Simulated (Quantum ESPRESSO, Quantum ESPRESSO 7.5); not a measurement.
# Ionisation energy and electron affinity at BN(110)

Wanted: ionisation energy, electron affinity and surface tilt of BN(110).

Calculated with Quantum ESPRESSO 7.5; plane-wave DFT, PBE, GBRV ultrasoft pseudopotentials.

### Step 1. Set-up

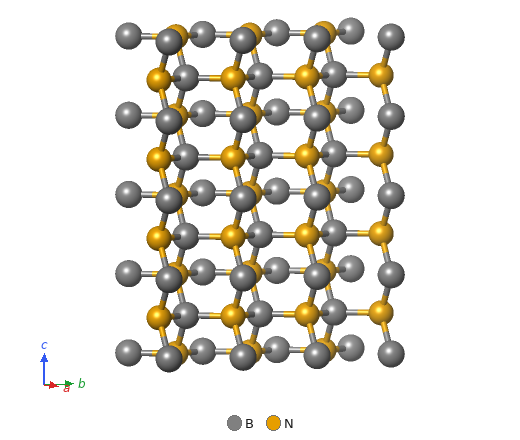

The starting structure, seen from the side, with the c axis up (boron grey, nitrogen orange). 1×3×1 cells are drawn. Some periodic images of atoms are drawn too.

The cell holds 18 atoms: 9 B and 9 N. Its edges and angles: a = 3.630 Å, b = 2.567 Å, c = 26.267 Å, α = 90.0°, β = 90.0°, γ = 90.0°. It derives from BN. Vacuum lies along c.

### Step 2. Ground state of the ideal slab

First the slab as cut from the crystal, for comparison.

ideal.in reads:

```
&control
  prefix = 'ideal'
  outdir = './out'
  pseudo_dir = './pseudo'
  calculation = 'scf'
  tprnfor = .true.
/
&system
  ibrav = 0
  nat = 18
  ntyp = 2
  ecutwfc = 40
  ecutrho = 200
  occupations = 'smearing'
  smearing = 'fd'
  degauss = 0.002
/
&electrons
  conv_thr = 1e-07
  mixing_beta = 0.4
  electron_maxstep = 120
  mixing_mode = 'plain'
/
ATOMIC_SPECIES
  B   10.8100  b_pbe_v1.4.uspp.F.UPF
  N   14.0070  n_pbe_v1.2.uspp.F.UPF
CELL_PARAMETERS angstrom
  3.63000000000000 0.00000000000000 0.00000000000000
  0.00000000000000 2.56679761570717 0.00000000000000
  0.00000000000000 0.00000000000000 26.26719046282867
ATOMIC_POSITIONS crystal
  B   0.000000000000 0.000000000000 0.304562454493
  N   0.250000000000 0.500000000000 0.304562454493
  B   0.500000000000 0.500000000000 0.353421840870
  N   0.750000000000 0.000000000000 0.353421840870
  B   0.000000000000 0.000000000000 0.402281227247
  N   0.250000000000 0.500000000000 0.402281227247
  B   0.500000000000 0.500000000000 0.451140613623
  N   0.750000000000 0.000000000000 0.451140613623
  B   0.000000000000 0.000000000000 0.500000000000
  N   0.250000000000 0.500000000000 0.500000000000
  B   0.500000000000 0.500000000000 0.548859386377
  N   0.750000000000 0.000000000000 0.548859386377
  B   0.000000000000 0.000000000000 0.597718772753
  N   0.250000000000 0.500000000000 0.597718772753
  B   0.500000000000 0.500000000000 0.646578159130
  N   0.750000000000 0.000000000000 0.646578159130
  B   0.000000000000 0.000000000000 0.695437545507
  N   0.250000000000 0.500000000000 0.695437545507
K_POINTS automatic
  4 6 1 0 0 0
```

On the command line:

```console
$ OMP_NUM_THREADS=1 mpirun -n 4 pw.x -nk 2 -in ideal.in > ideal.out
```

The program printed:

```text
Program PWSCF v.7.5 starts
[citation notice left out]

     Parallel version (MPI & OpenMP), running on       4 processor cores
     Number of MPI processes:                 4
     Threads/MPI process:                     1

     MPI processes distributed on     1 nodes
[...]
Current dimensions of program PWSCF are:
     Max number of different atomic species (ntypx) = 10
     Max number of k-points (npk) =  40000
     Max angular momentum in pseudopotentials (lmaxx) =  4
     Message from routine setup:
     using ibrav=0 with symmetry is DISCOURAGED, use correct ibrav instead

     K-points division:     npool     =       2
     R & G space division:  proc/nbgrp/npool/nimage =       2
     Subspace diagonalization in iterative solution of the eigenvalue problem:
     a serial algorithm will be used

     Parallelization info
     --------------------
     sticks:   dense  smooth     PW     G-vecs:    dense   smooth      PW
     Min         261     208     68                39387    28186    5074
     Max         262     209     69                39406    28193    5083
     Sum         523     417    137                78793    56379   10157

     Using Slab Decomposition

     bravais-lattice index     =            0
     lattice parameter (alat)  =       6.8597  a.u.
     unit-cell volume          =    1651.6137 (a.u.)^3
     number of atoms/cell      =           18
     number of atomic types    =            2
     number of electrons       =        72.00
     number of Kohn-Sham states=           43
     kinetic-energy cutoff     =      40.0000  Ry
     charge density cutoff     =     200.0000  Ry
     scf convergence threshold =      1.0E-07
     mixing beta               =       0.4000
     number of iterations used =            8  plain     mixing
     Exchange-correlation= SLA  PW   PBE  PBE
                           (   1   4   3   4   0   0   0)

     celldm(1)=   6.859706  celldm(2)=   0.000000  celldm(3)=   0.000000
     celldm(4)=   0.000000  celldm(5)=   0.000000  celldm(6)=   0.000000

     crystal axes: (cart. coord. in units of alat)
               a(1) = (   1.000000   0.000000   0.000000 )
               a(2) = (   0.000000   0.707107   0.000000 )
               a(3) = (   0.000000   0.000000   7.236141 )

     reciprocal axes: (cart. coord. in units 2 pi/alat)
               b(1) = (  1.000000  0.000000  0.000000 )
               b(2) = (  0.000000  1.414214  0.000000 )
               b(3) = (  0.000000  0.000000  0.138195 )

     PseudoPot. # 1 for B  read from file:
     ./pseudo/b_pbe_v1.4.uspp.F.UPF
     Pseudo is Ultrasoft + core correction, Zval =  3.0
     Generated by new atomic code, or converted to UPF format
     Using radial grid of  781 points,  4 beta functions with:
                l(1) =   0
                l(2) =   0
                l(3) =   1
                l(4) =   1
     Q(r) pseudized with  8 coefficients,  rinner =    1.100   1.100   1.100

     PseudoPot. # 2 for N  read from file:
     ./pseudo/n_pbe_v1.2.uspp.F.UPF
     Pseudo is Ultrasoft + core correction, Zval =  5.0
     Generated by new atomic code, or converted to UPF format
     Using radial grid of  729 points,  4 beta functions with:
                l(1) =   0
                l(2) =   0
                l(3) =   1
                l(4) =   1
     Q(r) pseudized with  8 coefficients,  rinner =    0.900   0.900   0.900

     atomic species   valence    mass     pseudopotential
     B                 3.00    10.81000     B ( 1.00)
     N                 5.00    14.00700     N ( 1.00)

      4 Sym. Ops. (no inversion) found

   Cartesian axes

     site n.     atom                  positions (alat units)
         1        B      tau(   1) = (   0.0000000   0.0000000   2.2038567  )
         2        N      tau(   2) = (   0.2500000   0.3535534   2.2038567  )
         3        B      tau(   3) = (   0.5000000   0.3535534   2.5574101  )
         4        N      tau(   4) = (   0.7500000   0.0000000   2.5574101  )
         5        B      tau(   5) = (   0.0000000   0.0000000   2.9109635  )
         6        N      tau(   6) = (   0.2500000   0.3535534   2.9109635  )
         7        B      tau(   7) = (   0.5000000   0.3535534   3.2645169  )
         8        N      tau(   8) = (   0.7500000   0.0000000   3.2645169  )
         9        B      tau(   9) = (   0.0000000   0.0000000   3.6180703  )
        10        N      tau(  10) = (   0.2500000   0.3535534   3.6180703  )
        11        B      tau(  11) = (   0.5000000   0.3535534   3.9716237  )
        12        N      tau(  12) = (   0.7500000   0.0000000   3.9716237  )
        13        B      tau(  13) = (   0.0000000   0.0000000   4.3251771  )
        14        N      tau(  14) = (   0.2500000   0.3535534   4.3251771  )
        15        B      tau(  15) = (   0.5000000   0.3535534   4.6787305  )
        16        N      tau(  16) = (   0.7500000   0.0000000   4.6787305  )
        17        B      tau(  17) = (   0.0000000   0.0000000   5.0322839  )
        18        N      tau(  18) = (   0.2500000   0.3535534   5.0322839  )

     number of k points=    12  Fermi-Dirac smearing, width (Ry)=  0.0020
                       cart. coord. in units 2pi/alat
        k(    1) = (   0.0000000   0.0000000   0.0000000), wk =   0.0833333
        k(    2) = (   0.0000000   0.2357023   0.0000000), wk =   0.1666667
        k(    3) = (   0.0000000   0.4714045   0.0000000), wk =   0.1666667
        k(    4) = (   0.0000000  -0.7071068   0.0000000), wk =   0.0833333
        k(    5) = (   0.2500000   0.0000000   0.0000000), wk =   0.1666667
        k(    6) = (   0.2500000   0.2357023   0.0000000), wk =   0.3333333
        k(    7) = (   0.2500000   0.4714045   0.0000000), wk =   0.3333333
        k(    8) = (   0.2500000  -0.7071068   0.0000000), wk =   0.1666667
        k(    9) = (  -0.5000000   0.0000000   0.0000000), wk =   0.0833333
        k(   10) = (  -0.5000000   0.2357023   0.0000000), wk =   0.1666667
        k(   11) = (  -0.5000000   0.4714045   0.0000000), wk =   0.1666667
        k(   12) = (  -0.5000000  -0.7071068   0.0000000), wk =   0.0833333

     Dense  grid:    78793 G-vectors     FFT dimensions: (  32,  24, 225)

     Smooth grid:    56379 G-vectors     FFT dimensions: (  27,  20, 200)

     Estimated max dynamical RAM per process >      68.80 MB

     Estimated total dynamical RAM >     255.96 MB

     Initial potential from superposition of free atoms

     starting charge      71.9974, renormalised to      72.0000

     negative rho (up, down):  6.506E-05 0.000E+00
[...]
estimated scf accuracy    <       0.24748194 Ry

     iteration #  3     ecut=    40.00 Ry     beta= 0.40
[...]
negative rho (up, down):  2.600E-04 0.000E+00

[...]
total energy              =    -239.98799952 Ry
     estimated scf accuracy    <       0.09781545 Ry

     iteration #  4     ecut=    40.00 Ry     beta= 0.40
[...]
negative rho (up, down):  3.302E-04 0.000E+00

[...]
total energy              =    -239.99234533 Ry
     estimated scf accuracy    <       0.02783117 Ry

     iteration #  5     ecut=    40.00 Ry     beta= 0.40
[...]
negative rho (up, down):  3.633E-04 0.000E+00

[...]
total energy              =    -239.99513830 Ry
     estimated scf accuracy    <       0.00145736 Ry

     iteration #  6     ecut=    40.00 Ry     beta= 0.40
[...]
negative rho (up, down):  3.811E-04 0.000E+00

[...]
total energy              =    -239.99517152 Ry
     estimated scf accuracy    <       0.00043425 Ry

     iteration #  7     ecut=    40.00 Ry     beta= 0.40
[...]
negative rho (up, down):  3.919E-04 0.000E+00

[...]
total energy              =    -239.99527116 Ry
     estimated scf accuracy    <       0.00006094 Ry

     iteration #  8     ecut=    40.00 Ry     beta= 0.40
[...]
negative rho (up, down):  3.978E-04 0.000E+00

[...]
total energy              =    -239.99526511 Ry
     estimated scf accuracy    <       0.00002705 Ry

     iteration #  9     ecut=    40.00 Ry     beta= 0.40
[...]
negative rho (up, down):  4.013E-04 0.000E+00

[...]
total energy              =    -239.99527149 Ry
     estimated scf accuracy    <       0.00000099 Ry

     iteration # 10     ecut=    40.00 Ry     beta= 0.40
[...]
negative rho (up, down):  4.034E-04 0.000E+00

[...]
total energy              =    -239.99527107 Ry
     estimated scf accuracy    <       0.00000116 Ry

     iteration # 11     ecut=    40.00 Ry     beta= 0.40
[...]
negative rho (up, down):  4.046E-04 0.000E+00

[...]
total energy              =    -239.99527144 Ry
     estimated scf accuracy    <       0.00000050 Ry

     iteration # 12     ecut=    40.00 Ry     beta= 0.40
[...]
negative rho (up, down):  4.064E-04 0.000E+00

[...]
End of self-consistent calculation

          k = 0.0000 0.0000 0.0000 (  6987 PWs)   bands (ev):

   -18.6503 -18.0319 -17.1225 -15.9662 -14.6601 -13.6005 -13.3128 -12.7284
   -12.6977  -7.4336  -6.9230  -6.6628  -6.6584  -5.9496  -5.5240  -5.3318
    -4.6875  -4.0617  -3.9791  -3.4529  -2.9399  -2.9125  -2.8312  -2.2275
    -1.6197  -1.3694  -1.3597  -0.4418   0.0387   0.1354   0.3456   0.9031
     1.2953   1.3323   1.3578   1.5612   4.5087   4.6235   6.2487   7.0180
     7.0860   7.8373   7.9389

          k = 0.0000 0.2357 0.0000 (  7046 PWs)   bands (ev):

   -18.2093 -17.5988 -16.7047 -15.5756 -14.3194 -13.3672 -13.1954 -12.5469
   -12.5037  -7.0725  -6.6111  -6.4152  -6.4034  -5.6646  -5.2982  -5.0900
    -5.0502  -4.5416  -4.4224  -3.8757  -3.7740  -3.7648  -2.8503  -2.7717
    -2.7013  -1.8854  -1.6829  -1.4445  -1.0927  -0.7106  -0.4788  -0.4458
    -0.2703   0.0391   1.0754   1.1274   4.5724   4.6558   7.4609   7.7729
     7.9526   8.7145   8.9583

          k = 0.0000 0.4714 0.0000 (  7034 PWs)   bands (ev):

   -16.9368 -16.3573 -15.5258 -14.5213 -13.5562 -13.4631 -13.2420 -12.2940
   -12.2788  -6.9487  -6.7843  -6.6249  -6.4071  -5.9423  -5.9168  -5.4735
    -4.9835  -4.8369  -4.4713  -4.2807  -4.0718  -3.8957  -3.5567  -3.5166
    -3.3402  -3.3145  -3.2900  -2.6110  -2.5953  -2.4991  -2.1338  -2.0462
    -1.6402  -0.4912   0.9748   1.0716   4.3101   4.3622   7.0139   7.2196
     7.9561   8.6267   9.2011

          k = 0.0000-0.7071 0.0000 (  7026 PWs)   bands (ev):

   -15.1160 -15.0342 -14.6754 -14.4890 -14.0917 -13.8130 -13.5846 -12.3289
   -12.2607  -7.2842  -7.0788  -6.5064  -6.2969  -6.2156  -6.0707  -5.9557
    -5.5844  -5.5385  -4.2535  -4.2094  -4.0330  -3.9517  -3.7959  -3.7317
    -3.6643  -3.6358  -3.5602  -3.4119  -3.2150  -2.8007  -2.5413  -2.2073
    -1.5139  -1.4762   1.3735   1.4579   3.7879   3.8007   6.0842   6.4408
     7.1764   8.1351   8.6653

          k = 0.2500 0.0000 0.0000 (  7040 PWs)   bands (ev):

   -18.1556 -17.5518 -16.6770 -15.6053 -14.6728 -14.5379 -14.3237 -13.3842
   -13.3408  -8.2109  -8.0363  -7.0305  -6.6289  -5.7817  -5.6072  -4.2755
    -3.6738  -3.4575  -3.0134  -2.9743  -2.4998  -2.3891  -2.3504  -1.8631
    -1.2148  -1.1582  -1.1394  -0.4330  -0.0599  -0.0035   0.0110   0.1168
     0.6315   0.6361   1.2773   1.4078   4.2089   4.2354   6.9587   7.6908
     7.7703   8.4945   8.5995

          k = 0.2500 0.2357 0.0000 (  7028 PWs)   bands (ev):

   -17.7243 -17.1293 -16.2712 -15.2296 -14.3928 -14.2223 -14.0536 -13.0884
   -13.0406  -7.8070  -7.6610  -6.7438  -6.4534  -6.2157  -5.5589  -4.2908
    -4.2554  -4.1836  -3.7061  -3.3453  -2.9485  -2.8092  -2.6905  -2.5332
    -2.2961  -2.1146  -1.8387  -1.7854  -1.5361  -1.2777  -0.9134  -0.6715
     0.0003   0.3086   1.3594   1.4627   4.2588   4.2892   8.1325   8.4345
     8.6292   9.3744   9.8193

[...]
the Fermi energy is     2.9954 ev

!    total energy              =    -239.99527147 Ry
     estimated scf accuracy    <       0.00000004 Ry
     smearing contrib. (-TS)   =      -0.00000000 Ry
     internal energy E=F+TS    =    -239.99527147 Ry

     The total energy is F=E-TS. E is the sum of the following terms:
     one-electron contribution =   -5048.16276419 Ry
     hartree contribution      =    2551.62502144 Ry
     xc contribution           =     -76.13362362 Ry
     ewald contribution        =    2332.67609489 Ry

     convergence has been achieved in  12 iterations

     negative rho (up, down):  4.064E-04 0.000E+00

     Forces acting on atoms (cartesian axes, Ry/au):

     atom    1 type  1   force =     0.19384671    0.00000000    0.14889626
     atom    2 type  2   force =    -0.14474938    0.00000000   -0.07160102
     atom    3 type  1   force =    -0.01339570    0.00000000   -0.02608350
     atom    4 type  2   force =    -0.04912250   -0.00000000   -0.05608360
     atom    5 type  1   force =     0.02072225    0.00000000    0.00195469
     atom    6 type  2   force =    -0.00204793    0.00000000    0.01050875
     atom    7 type  1   force =    -0.00372904   -0.00000000   -0.00022644
     atom    8 type  2   force =    -0.00374589    0.00000000   -0.00436980
     atom    9 type  1   force =     0.00421585    0.00000000    0.00000000
     atom   10 type  2   force =     0.00022712    0.00000000    0.00000000
     atom   11 type  1   force =    -0.00372904    0.00000000    0.00022644
     atom   12 type  2   force =    -0.00374589    0.00000000    0.00436980
     atom   13 type  1   force =     0.02072225    0.00000000   -0.00195469
     atom   14 type  2   force =    -0.00204793    0.00000000   -0.01050875
     atom   15 type  1   force =    -0.01339570   -0.00000000    0.02608350
     atom   16 type  2   force =    -0.04912250    0.00000000    0.05608360
     atom   17 type  1   force =     0.19384671    0.00000000   -0.14889626
     atom   18 type  2   force =    -0.14474938   -0.00000000    0.07160102

     Total force =     0.430924     Total SCF correction =     0.000062

[...]
=------------------------------------------------------------------------------=
   JOB DONE.
=------------------------------------------------------------------------------=
```

The job ended after 24 s (4 MPI ranks of Arm Neoverse V1, shared host; peak memory 0.4 GiB).

Read from the output:

```
free energy  : -3265.3020 eV
Fermi energy : 2.995 eV
```

### Step 3. Electrostatic potential of the ideal slab

plot_num = 11 writes the bare and Hartree potential. It leaves out exchange and correlation, which fade slowly, so it flattens close to the surface.

ideal.pot.in reads:

```
&inputpp
  prefix = 'ideal'
  outdir = './out'
  filplot = 'ideal.pot.dat'
  plot_num = 11
/
```

On the command line:

```console
$ OMP_NUM_THREADS=1 mpirun -n 4 pp.x -in ideal.pot.in > ideal.pot.out
```

The program printed:

```text
[banner, memory and clock lines left out]
Program POST-PROC v.7.5 starts

          URL

     ./out/ideal.save/

     IMPORTANT: XC functional enforced from input :
     Exchange-correlation= PBE
                           (   1   4   3   4   0   0   0)
     Any further DFT definition will be discarded
     Please, verify this is what you really want

     negative rho (up, down):  4.064E-04 0.000E+00

     Calling punch_plot, plot_num =  11
     Writing data to file  ideal.pot.dat
     Message from routine chdens:
     namelist plot not found or invalid, exiting
```

Run time: 0.8 s. Hardware: 4 MPI ranks; peak memory 0.09 GiB; 2.9 s of CPU time.

This step gave:

```
slope of the potential above                                          : 1.83e-5 eV/Å
upper vacuum line continued to the top atoms, over the Fermi level    : 4.574 eV
slope of the potential below                                          : -1.54e-5 eV/Å
lower vacuum line continued to the bottom atoms, over the Fermi level : 4.574 eV
vacuum level at the upper face over a Fermi level inside the gap      : 4.574 eV
vacuum level at the lower face over a Fermi level inside the gap      : 4.574 eV
```

### Step 4. Macroscopic average

A running mean over two layers gives the mean potential in the slab's middle.

ideal.avg.in reads:

```
1
ideal.pot.dat
1.0
409
3
4.8505445110
```

On the command line:

```console
$ OMP_NUM_THREADS=1 average.x < ideal.avg.in > ideal.avg.out
```

The program printed:

```text
[banner, memory and clock lines left out]
Program AVERAGE v.7.5 starts

          URL

     Reading header from file  ideal.pot.dat
     Reading data from file  ideal.pot.dat
     Output written to file avg.dat

[...]
```

Run time: 0.52 s. Hardware: 1 MPI rank; peak memory 0.1 GiB.

Numbers from this step:

- average.x's running mean in the middle layers, on the run's own zero: -7.767 eV
- mean potential by an exact Fourier window in the middle layers, on the run's own zero: -7.767 eV

Electrostatic potential energy of an electron; zero at the Fermi level; window 2.5668 Å. The potential energy, running mean by z:

| z (Å) | potential energy, running mean (eV) |
| --- | --- |
| 0.0 | 4.57 |
| 2.5 | 4.57 |
| 5.0 | 4.55 |
| 7.5 | -3.58 |
| 10.0 | -10.8 |
| 12.5 | -10.9 |
| 15.0 | -10.9 |
| 17.5 | -10.2 |
| 20.0 | 3.50 |
| 22.5 | 4.57 |
| 25.0 | 4.57 |

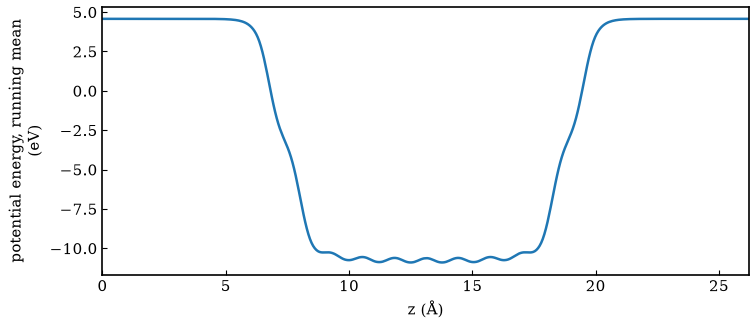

Potential energy, running mean, plotted against z.

[end of part 1 of 6]

[Logs are printed without paths, hosts, clocks, repeated set-up lines and the standing remarks that a program may print on its own settings, such as how far it seeks lower states.]

[Hosts, paths, dates, database ids (printed as entryN), source tags and the programs' standing remarks are cut or masked in the printed files.]

[Maps of the electrostatic potential energy from the unnamed code leave out the sawtooth potential of an applied field or a dipole correction, so their vacuum need not be flat; planar profiles and work functions include it.]
